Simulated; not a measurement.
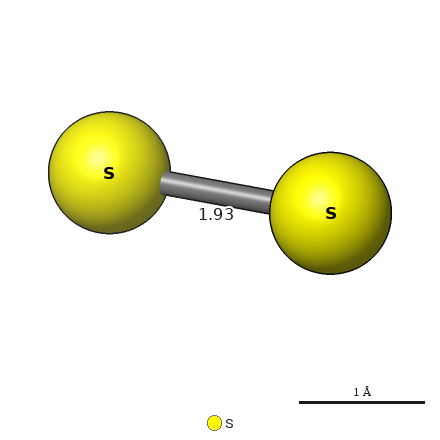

Charge 0, triplet. Geometry: a fixed input geometry, not necessarily a minimum. Basis: def2-SVP. Computed at fixed atoms with the program. R, U and RO name restricted, unrestricted and restricted open-shell orbitals; core potentials come with def2 and Stuttgart sets past Kr, some runs use density fitting (about 1 meV), and each entry rests on the lowest determinant that the runs found.

```xyz
2
charge 0, multiplicity 3
S     0.0000    0.0000    0.0000
S     0.0000    0.0000    1.9300
```

Give total energies (hartree), correlation energies and ⟨S²⟩ of the determinant for RO-MP2 (10 frozen); U-MP2 (10 frozen).

| method | energy (Eh) | correlation (mEh) | ⟨S²⟩ |
| --- | --- | --- | --- |
| U-MP2 (10 frozen) | -795.0359 | -236.3 | 2.03 |
| RO-MP2 (10 frozen) | -795.0413 | -251.6 | 2.00 |
